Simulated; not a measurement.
# C(111) with F on 75 % of the top atoms and H on the rest: bands and core levels, part 2 of 4

Wanted: the XPS lines and the band structure of C(111) with F on 75 % of the top atoms and H on the rest.

DFT, PBE, plane-wave PAW, scalar-relativistic; PAW set soft_1.

So far, gap on the k-mesh (eV): step 2 (relaxing the atoms) 2.71.

## 3. Layer-resolved bands, DOS and potential

This is the main run. States are solved along the surface zone's path and weighed by where they lie along the normal, since photoemission sees the top layers. The cell holds 4 small cells, so the bands are unfolded.

Contents of input.yaml:

```yaml
crystal:
  lattice:
    - [5.044499777, 0.0, 0.0]
    - [2.5222498885, 4.3686649563, 0.0]
    - [0.0, 0.0, 21.0236689229]
  atoms:
    - { symbol: F, position: [-0.000112487, -0.000112487, 0.6715937728] }
    - { symbol: F, position: [0.5002249739, -0.000112487, 0.6715937728] }
    - { symbol: F, position: [-0.000112487, 0.5002249739, 0.6715937728] }
    - { symbol: H, position: [0.5, 0.5, 0.6584328733] }
    - { symbol: C, position: [0.0002943563, 0.0002943563, 0.605723401] }
    - { symbol: C, position: [0.4994112875, 0.0002943563, 0.605723401] }
    - { symbol: C, position: [0.0002943563, 0.4994112875, 0.605723401] }
    - { symbol: C, position: [0.5, 0.5, 0.6062823407] }
    - { symbol: C, position: [0.8320595354, 0.3339702323, 0.5821729604] }
    - { symbol: C, position: [0.3339702323, 0.3339702323, 0.5821729604] }
    - { symbol: C, position: [0.8333333333, 0.8333333333, 0.5820850898] }
    - { symbol: C, position: [0.3339702323, 0.8320595354, 0.5821729604] }
    - { symbol: C, position: [0.8336977959, 0.3331511021, 0.5083107811] }
    - { symbol: C, position: [0.3331511021, 0.3331511021, 0.5083107811] }
    - { symbol: C, position: [0.8333333333, 0.8333333333, 0.5082045691] }
    - { symbol: C, position: [0.3331511021, 0.8336977959, 0.5083107811] }
    - { symbol: C, position: [0.1666666667, 0.1666666667, 0.4837213584] }
    - { symbol: C, position: [0.666596273, 0.1668074541, 0.4837897816] }
    - { symbol: C, position: [0.1668074541, 0.666596273, 0.4837897816] }
    - { symbol: C, position: [0.666596273, 0.666596273, 0.4837897816] }
    - { symbol: C, position: [0.1666666667, 0.1666666667, 0.410244859] }
    - { symbol: C, position: [0.6666666667, 0.1666666667, 0.410244859] }
    - { symbol: C, position: [0.1666666667, 0.6666666667, 0.410244859] }
    - { symbol: C, position: [0.6666666667, 0.6666666667, 0.410244859] }
    - { symbol: C, position: [0.0, 0.0, 0.385755694] }
    - { symbol: C, position: [0.5, 0.0, 0.385755694] }
    - { symbol: C, position: [0.0, 0.5, 0.385755694] }
    - { symbol: C, position: [0.5, 0.5, 0.385755694] }
    - { symbol: H, position: [0.0, 0.0, 0.332958059] }
    - { symbol: H, position: [0.5, 0.0, 0.332958059] }
    - { symbol: H, position: [0.0, 0.5, 0.332958059] }
    - { symbol: H, position: [0.5, 0.5, 0.332958059] }
kpoints:
  mp_grid: { grid: [6, 6, 1] }
scf:
  occupations: { method: fermi_dirac, width: 0.02 }
  n_extra_bands: 23
hamiltonian:
  xc: pbe
  pseudopotentials: { kind: paw, paw: { folder: soft_1 } }
output:
  forces: true
  write_potential: true
  volumetric_format: []
  dos:
    projected:
      site_lists:
        adsorbate: [0, 1, 2, 3]
        layer_1: [4, 5, 6, 7]
        layer_2: [8, 9, 10, 11]
        layer_3: [12, 13, 14, 15]
        middle: [16, 17, 18, 19]
        other_layers: [20, 21, 22, 23, 24, 25, 26, 27, 28, 29, 30, 31]
    de: 0.05
    e_range: [-30, 12]
    method: { smearing: { sigma: 0.12, scheme: gaussian } }
  eigenstates:
    kpoints:
      - [0.33333333, -0.33333333, 0.0]
      - [0.25, -0.375, 0.0]
      - [0.16666667, -0.41666667, 0.0]
      - [0.08333333, -0.45833333, 0.0]
      - [0.0, 0.5, 0.0]
      - [-0.08333333, 0.45833333, 0.0]
      # [... 29 more points ...]
      - [0.25, 0.5, 0.0]
      - [0.29166667, -0.41666667, 0.0]
    e_range: [-8.0, 6.0]
    unfold:
      supercell_matrix: [[2, 0, 0], [0, 2, 0], [0, 0, 1]]
      layers:
        axis: 3
        edges: [0.142696, 0.438976, 0.439076, 0.561344, 0.561444, 0.861853]
efield:
  axis: 3
  dipole_correction: true
```

Command:

```console
> dft run input.yaml --threads 4 --pin off --max-ram 11264MiB --backend cpu --events-out ev --progress --plain --runs-dir out
```

Numbers of over 12 decimals in the logs are rounded to 6 here.

Log:

```text
[...]
Crystal: 32 atoms, lattice volume = 463.314 Å³
Basis set: ecut = 420 eV, 9137 PW (Γ), exchange–correlation on 72×72×288 points (8 copies of the dense FFT grid, shifted against one another)
Bands: 84, of which v1, the nominal top of the filled ones, is band 61 counted from 1 (60 counted from 0)
Symmetry: 6 space group operations
[...]
k-points: 7 of 36 (time reversal used)
[...]
SCF iter   1: F=—  HF=-8532.984917 eV  |F-HF|=—  |Δ(HF+E_count)|=         —  Δρ=8.99e-2  dr2=2.90e1  ethr=3.10e-3  p=0.000 e·Å  D=8.49e-7 V/Å  ΔV_dip=-0.00 eV  dr2_dipole=2.86e-1  V_vac-E_F(+/−)=6.92/6.92 eV  ⟨swp⟩=8.9  Hψ=3550  notcnv=0  defer=54
[...]
SCF iter  10: F=-8522.909684 eV  HF=-8522.909684 eV  |F-HF|=5.27e-9  |Δ(HF+E_count)|=   1.97e-7  Δρ=2.36e-6  dr2=2.21e-8  ethr=8.20e-11  p=-0.450 e·Å  D=-1.76e-1 V/Å  ΔV_dip=3.69 eV  dr2_dipole=7.48e-10  V_vac-E_F(+/−)=5.84/2.15 eV  ⟨swp⟩=37.7  Hψ=8757  notcnv=0
SCF 1 converged in 10 iterations: F = -8522.909684 eV  dr2 = 2.21e-8
[...]
NSCF: frozen V_eff on 37 k-points
efield: sawtooth ramp at fractional position 0.9523 (kept from the solve that this one continues, or follows in the run), width 0.1000; the density the first Hamiltonian is built on has a dipole p = -0.450 e·Å; the dipole correction subtracts the counter field D = -1.76e-1 V/Å, which shifts the + side's vacuum level by +3.69 eV against the − side's; the planar-averaged density in the ramp window peaks in size at 1.4e-5 e/Å³
[...]
SCF converged after 10 iterations
Free energy (F): -8522.909684 eV
[...]
Internal energy: -8522.909684 eV  (E = F + TS)
E sigma→0 (E₀):  -8522.909684 eV
Fermi energy:    2.148923 eV
Dipole field:    D = -0.175685 V/Å  (p = -0.449829 e·Å, saw-weighted, corrected)
Work function:   Φ+ = 5.8420 eV   Φ− = 2.1484 eV
[...]
--- Forces (eV/Å), atoms counted from 1 ---
  atom   1  F     -0.00018214    -0.00010516     0.00027473
  atom   2  F      0.00018214    -0.00010516     0.00027473
  atom   3  F     -0.00000000     0.00021032     0.00027473
  atom   4  H     -0.00000000     0.00000000    -0.00359519
  atom   5  C     -0.00545660    -0.00315037    -0.00803211
  atom   6  C      0.00545660    -0.00315037    -0.00803211
  atom   7  C     -0.00000000     0.00630074    -0.00803211
  atom   8  C     -0.00000000    -0.00000000     0.00568911
  atom   9  C     -0.00006874     0.00003969     0.00041881
  atom  10  C      0.00006874     0.00003969     0.00041881
  atom  11  C      0.00000000     0.00000000     0.00326916
  atom  12  C      0.00000000    -0.00007938     0.00041881
  atom  13  C     -0.00011640     0.00006721    -0.00380890
  atom  14  C      0.00011640     0.00006721    -0.00380890
  atom  15  C     -0.00000000    -0.00000000    -0.00234212
  atom  16  C     -0.00000000    -0.00013441    -0.00380890
  atom  17  C     -0.00000000     0.00000000     0.00680043
  atom  18  C      0.00000000    -0.00249785     0.01167276
  atom  19  C     -0.00216320     0.00124892     0.01167276
  atom  20  C      0.00216320     0.00124892     0.01167276
  atom  21  C     -0.00000000    -0.00000000    -0.90052414
  atom  22  C     -0.00000000     0.00256367    -0.88199547
  atom  23  C      0.00222020    -0.00128183    -0.88199547
  atom  24  C     -0.00222020    -0.00128183    -0.88199547
  atom  25  C      0.00132969     0.00076769     0.76889829
  atom  26  C     -0.00132969     0.00076769     0.76889829
  atom  27  C      0.00000000    -0.00153539     0.76889829
  atom  28  C      0.00000000     0.00000000     0.77036427
  atom  29  H     -0.00077585    -0.00044794     0.11445458
  atom  30  H      0.00077585    -0.00044794     0.11445458
  atom  31  H      0.00000000     0.00089588     0.11445458
  atom  32  H      0.00000000    -0.00000000     0.11447323
  max |Σ_I F_I| component: 2.17e-4 eV/Å
--- Band table (eV; the first three rows and the last of 7) ---
  k-point 0: bands = [... 57 lower, -0.1385, -0.1385, 0.7852, 0.7852, 3.4988, 5.2762, 5.9949, 6.1039, ... 19 higher]
  k-point 1: bands = [... 57 lower, -0.7545, -0.4006, 0.1299, 0.5475, 3.6679, 5.4827, 5.8841, 6.2849, ... 19 higher]
  k-point 2: bands = [... 57 lower, -1.3030, -0.9549, -0.9160, -0.0220, 4.1561, 5.6189, 6.0442, 6.2407, ... 19 higher]
  k-point 6: bands = [... 57 lower, -1.7902, -1.3680, -1.1823, -0.7957, 5.4428, 5.4451, 5.4452, 6.9815, ... 19 higher]
```

Elapsed: 2.8 min, on 4 threads of Intel Xeon at 2.50GHz (Skylake/Cascade Lake), shared host; peak memory 1.8 GiB; 7.2 min of CPU time.

This step gave:

| Quantity | Value |
| --- | --- |
| Fermi energy | 2.149 eV |
| gap on the k-mesh | 2.714 eV |
| zero of energy | valence-band maximum |
| share of occupied states in no projected shell | 0.004 of the occupied states in the window |
| upper vacuum level less the lowest empty level (Kohn–Sham affinity) | 4.492 eV |

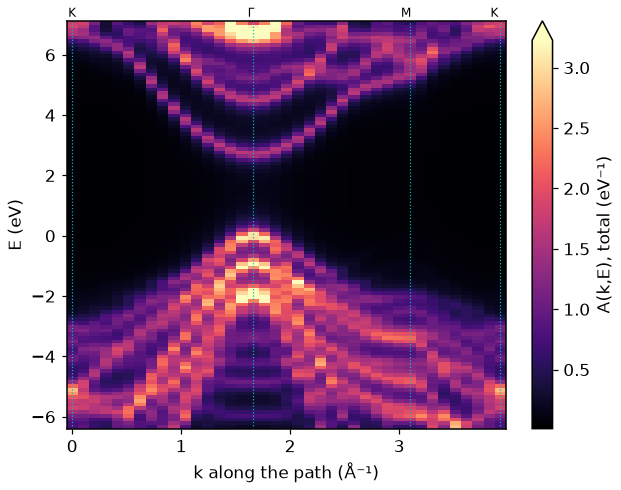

A(k,E), total over k along the path and E. Zero: valence-band maximum.

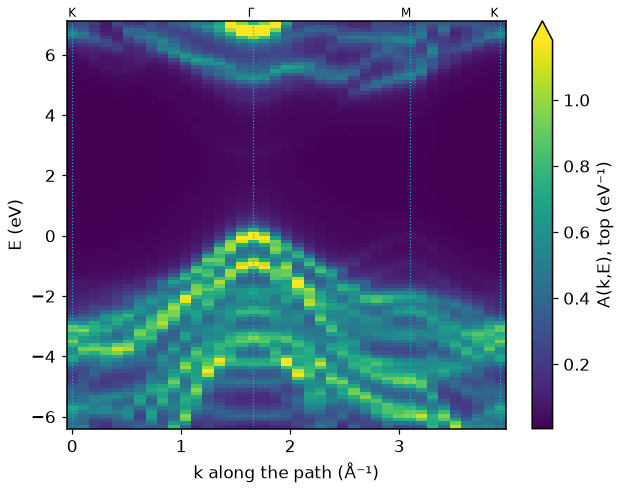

A(k,E), top over k along the path and E. Zero: valence-band maximum.

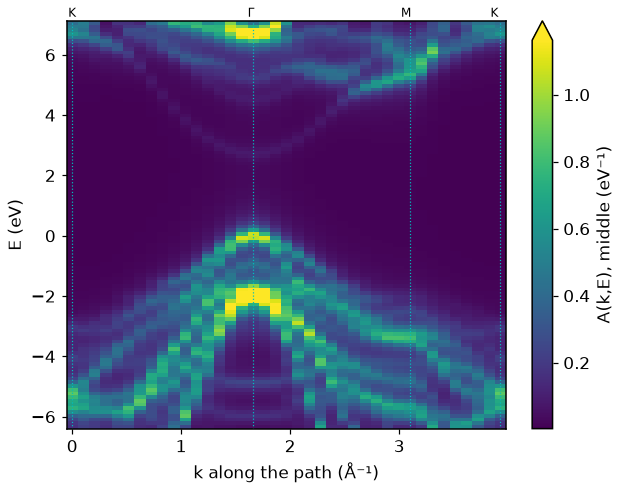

A(k,E), middle over k along the path and E. Zero: valence-band maximum.

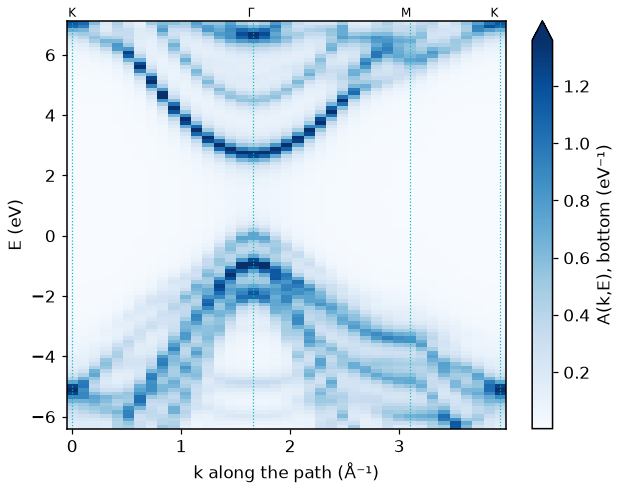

A(k,E), bottom over k along the path and E. Zero: valence-band maximum.

Peaks of A(k,E) at the labelled points: for each region the eleven nearest the zero at most, each over 6 % of that point's highest, less those above the energy where the solved bands run out; weight and spread sum the levels within three half widths or 0.3 eV, so near peaks share levels. Peaks of the spectral function, the first 40 of 90 rows:

| point | weight on | E (eV) | A (1/eV) | weight near the peak | rms spread of levels (eV) |
| --- | --- | --- | --- | --- | --- |
| K | total | -5.72 | 1.843 | 1.914 | 0.276 |
| K | total | -5.12 | 2.756 | 2.078 | 0.144 |
| K | total | -4.06 | 1.057 | 1.055 | 0.297 |
| K | total | -3.52 | 1.127 | 1.557 | 0.405 |
| K | total | -3.08 | 1.188 | 1.162 | 0.246 |
| K | total | 7 | 1.938 | 1.772 | 0.173 |
| K | top | -5.74 | 0.717 | 0.626 | 0.261 |
| K | top | -4.04 | 0.711 | 0.846 | 0.296 |
| K | top | -3.52 | 0.939 | 1.269 | 0.393 |
| K | top | -3.08 | 0.958 | 0.996 | 0.249 |
| K | top | 6.68 | 0.546 | 0.418 | 0.163 |
| K | middle | -5.72 | 0.744 | 0.818 | 0.245 |
| K | middle | -5.22 | 0.868 | 1.02 | 0.274 |
| K | middle | -4.04 | 0.224 | 0.155 | 0.25 |
| K | middle | -3.52 | 0.124 | 0.233 | 0.448 |
| K | middle | -3.08 | 0.192 | 0.142 | 0.208 |
| K | middle | 6.68 | 0.6 | 0.536 | 0.17 |
| K | bottom | -5.1 | 1.575 | 1.159 | 0.126 |
| K | bottom | 7.02 | 1.213 | 0.824 | 0.102 |
| Γ | total | -5.96 | 0.766 | 0.465 | 0.089 |
| Γ | total | -4.88 | 1.027 | 0.563 | 0.036 |
| Γ | total | -4.22 | 0.888 | 0.46 | 0.156 |
| Γ | total | -3.4 | 1.135 | 0.774 | 0.138 |
| Γ | total | -1.96 | 3.958 | 3.264 | 0.232 |
| Γ | total | -0.92 | 3.371 | 1.901 | 0 |
| Γ | total | 0 | 3.292 | 1.935 | 0 |
| Γ | total | 2.72 | 1.664 | 0.997 | 0 |
| Γ | total | 4.48 | 1.728 | 0.986 | 0 |
| Γ | total | 5.2 | 1.188 | 0.745 | 0.175 |
| Γ | total | 6.68 | 5.023 | 4.036 | 0.161 |
| Γ | top | -5.96 | 0.393 | 0.253 | 0.115 |
| Γ | top | -4.86 | 0.436 | 0.214 | 0.041 |
| Γ | top | -4.22 | 0.779 | 0.451 | 0.154 |
| Γ | top | -3.42 | 0.963 | 0.674 | 0.113 |
| Γ | top | -2.5 | 0.823 | 0.648 | 0.29 |
| Γ | top | -1.88 | 0.682 | 0.414 | 0.1 |
| Γ | top | -0.92 | 1.293 | 0.745 | 0 |
| Γ | top | 0 | 1.345 | 0.799 | 0 |
| Γ | top | 5.22 | 0.603 | 0.443 | 0.174 |
| Γ | top | 6.82 | 1.566 | 1.201 | 0.11 |

The DOS has structure finer than the step of the table below, so its rows give means over 2.5 eV, whole bins alone (the curve runs from -27.0 to 7.84 eV). Peaks (eV: height): total -10.16: 14.7, -5.86: 14.9, -5.26: 14.8, 7.14: 16.3; C 2p -6.66: 10.1, -5.86: 11.1, -5.26: 11.1, -4.36: 9.20; F 2p -4.06: 3.67, -3.56: 3.88, -3.06: 3.82, -2.56: 3.29; C 2s -15.56: 3.91, -14.66: 5.41, -11.06: 3.61, -10.16: 4.29; H 1s -4.26: 1.00, 4.74: 1.21, 5.64: 0.809, 7.74: 0.871.

DOS against E, zero at the valence-band maximum; means over each step; values in states/eV/cell:

| E (eV) | total | C 2p | F 2p | C 2s | H 1s | F 2s |
| --- | --- | --- | --- | --- | --- | --- |
| -25.0 | 2.40 | 0.272 | 0.0615 | 0.214 | 0.00227 | 1.84 |
| -22.5 | 0 | 0 | 0 | 0 | 0 | 0 |
| -20.0 | 0.855 | 0.229 | 7.1e-4 | 0.598 | 0.0132 | 0.00844 |
| -17.5 | 2.64 | 0.968 | 0.00894 | 1.55 | 0.0524 | 0.0437 |
| -15.0 | 4.10 | 1.58 | 0.0337 | 2.31 | 0.0834 | 0.0644 |
| -12.5 | 3.72 | 1.97 | 0.0792 | 1.48 | 0.112 | 0.0513 |
| -10.0 | 4.89 | 3.02 | 0.232 | 1.37 | 0.170 | 0.0640 |
| -7.5 | 9.20 | 6.37 | 1.44 | 0.825 | 0.375 | 0.132 |
| -5.0 | 11.2 | 8.05 | 2.01 | 0.514 | 0.594 | 0.0143 |
| -2.5 | 8.91 | 5.92 | 2.48 | 0.196 | 0.262 | 0.00241 |
| 0.0 | 0.865 | 0.717 | 0.130 | 0.0107 | 0.00253 | 3.0e-5 |
| 2.5 | 0.459 | 0.0581 | 6.5e-4 | 0.0230 | 0.101 | 1.8e-4 |
| 5.0 | 4.59 | 1.55 | 0.137 | 0.736 | 0.451 | 0.0419 |

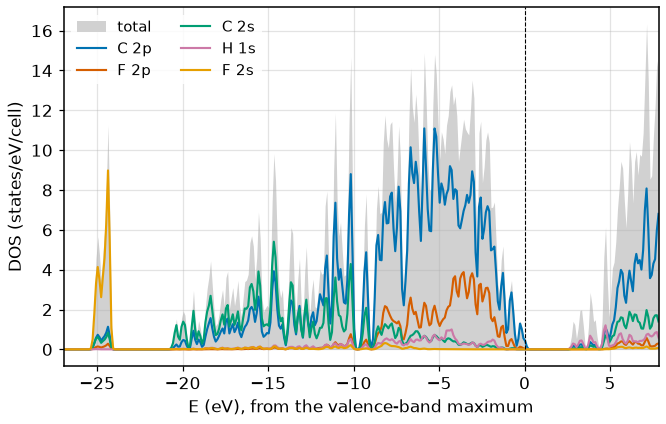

DOS, plotted against E.

Simulated valence spectra by photon energy, shown to 13 eV, since a deeper line would dwarf them at some energies; the 100 % can be that line's tail at the edge; this run's widths, added to any smearing of the DOS itself: Gaussian 0.1 eV, Lorentzian 0.1 eV plus 0.03 an eV of depth. Intensity against binding energy, zero at the valence-band maximum; values in % of the maximum within 13 eV:

| binding energy (eV) | 21.2 eV | 60 eV | 1253.6 eV | 1486.7 eV | 8047.8 eV |
| --- | --- | --- | --- | --- | --- |
| 0 | 6.57 | 4.30 | 2.97 | 2.77 | 1.44 |
| 2 | 74.0 | 68.8 | 48.2 | 44.2 | 17.1 |
| 4 | 95.3 | 93.0 | 72.2 | 66.8 | 30.0 |
| 6 | 86.3 | 64.2 | 61.6 | 59.0 | 40.4 |
| 8 | 73.3 | 62.0 | 98.7 | 98.6 | 94.5 |
| 10 | 32.5 | 22.4 | 64.6 | 66.2 | 71.7 |
| 12 | - | 15.2 | 48.8 | 50.2 | 55.1 |

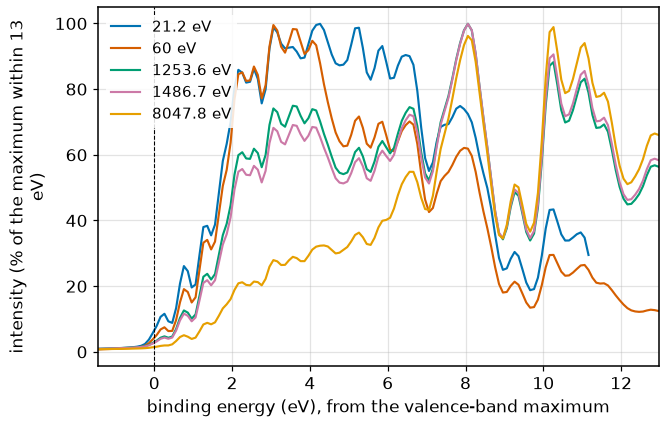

Intensity against binding energy.

Maxima picked by a test of local sharpness, so broad peaks and shoulders can be missing; peaks within 0.45 eV of a curve's cut are left out. Valence peaks, by row, the first 40 of 69 rows:

| photon energy (eV) | binding energy (eV) | height (% of the maximum within 13 eV) | main shell | its share (%) |
| --- | --- | --- | --- | --- |
| 21.2 | 10.24 | 43.98 | C 2p | 81.26 |
| 21.2 | 9.286 | 30.55 | C 2p | 80.92 |
| 21.2 | 7.836 | 74.93 | C 2p | 75.67 |
| 21.2 | 6.436 | 90.4 | C 2p | 78.26 |
| 21.2 | 5.836 | 93.62 | C 2p | 77.84 |
| 21.2 | 5.236 | 99.51 | C 2p | 79.29 |
| 21.2 | 4.236 | 100 | C 2p | 69.21 |
| 21.2 | 3.536 | 92.95 | C 2p | 64.52 |
| 21.2 | 3.086 | 99.23 | C 2p | 66.93 |
| 21.2 | 2.586 | 86.84 | C 2p | 67.27 |
| 21.2 | 2.186 | 86.2 | C 2p | 67.68 |
| 21.2 | 1.286 | 39.23 | C 2p | 74.38 |
| 21.2 | 0.7862 | 26.69 | C 2p | 82.65 |
| 60 | 24.54 | 25.3 | F 2s | 77.04 |
| 60 | 11.04 | 26.61 | C 2p | 48.47 |
| 60 | 10.19 | 29.95 | C 2p | 44.41 |
| 60 | 9.286 | 21.43 | C 2p | 43.68 |
| 60 | 7.986 | 62.2 | F 2p | 58.4 |
| 60 | 6.586 | 70.32 | F 2p | 58.98 |
| 60 | 5.836 | 70.58 | F 2p | 58.58 |
| 60 | 5.236 | 71.94 | F 2p | 56.26 |
| 60 | 4.086 | 95.05 | F 2p | 73.38 |
| 60 | 3.586 | 98.83 | F 2p | 77.39 |
| 60 | 3.086 | 100 | F 2p | 74.93 |
| 60 | 2.586 | 87.61 | F 2p | 74.32 |
| 60 | 2.236 | 85.51 | F 2p | 73.93 |
| 60 | 1.336 | 34.81 | F 2p | 66.99 |
| 1254 | 24.49 | 435.3 | F 2s | 97.11 |
| 1254 | 15.69 | 86.78 | C 2s | 82.78 |
| 1254 | 14.64 | 98.36 | C 2s | 84.33 |
| 1254 | 13.64 | 71.29 | C 2s | 82.95 |
| 1254 | 11.54 | 69.29 | C 2s | 71.5 |
| 1254 | 11.04 | 83.55 | C 2s | 71.18 |
| 1254 | 10.24 | 89.28 | C 2s | 68.45 |
| 1254 | 8.086 | 100 | F 2s | 34.24 |
| 1254 | 6.586 | 74.82 | F 2p | 40.69 |
| 1254 | 5.836 | 64.28 | F 2p | 47.21 |
| 1254 | 4.086 | 74.29 | F 2p | 68.91 |
| 1254 | 3.586 | 75.35 | F 2p | 74.52 |
| 1254 | 3.086 | 74.51 | F 2p | 73.81 |

The planar mean, electrostatic potential oscillates, so the rows of the table below give means over windows of 2 Å about each position, cut where the curve ends. Its maxima inside the range that stand out by 2 % of the span (Å: eV): 7.3: -0.306, 9.3: -1.29, 11.5: -1.39, 13.4: -0.598, 16.9: 7.21. Its minima: 7.0: -1.05, 8.3: -19.1, 10.4: -19.2, 12.6: -19.3, 14.0: -3.63.

From the valence-band maximum. Table of planar mean, electrostatic potential by z; means over each step:

| z (Å) | planar mean, electrostatic potential (eV) |
| --- | --- |
| 0 | 4.56 |
| 2 | 3.52 |
| 4 | 3.51 |
| 6 | 2.55 |
| 8 | -9.83 |
| 10 | -10.5 |
| 12 | -10.5 |
| 14 | -1.01 |
| 16 | 7.14 |
| 18 | 7.21 |
| 20 | 6.86 |

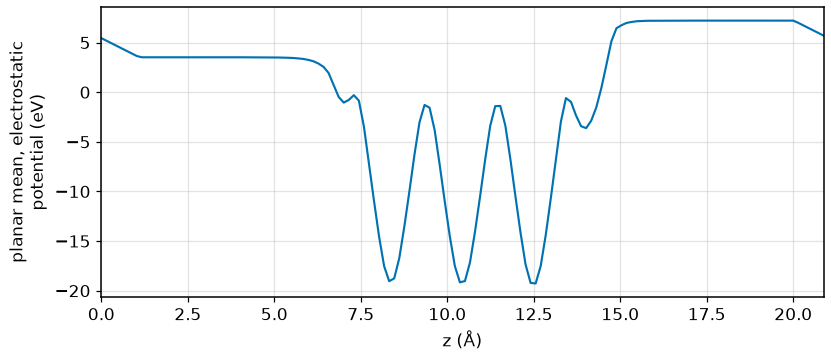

Planar mean, electrostatic potential, plotted against z.

(Continued in part 3 of 4.)

[Logs are printed without paths, hosts, clocks, repeated set-up lines and the standing remarks that a program may print on its own settings, such as how far it seeks lower states.]

[Hosts, paths, dates, database ids (printed as entryN), source tags and the programs' standing remarks are cut or masked in the printed files.]

[Maps of the electrostatic potential energy from the program leave out the sawtooth potential of an applied field or a dipole correction, so their vacuum need not be flat; work functions include it.]
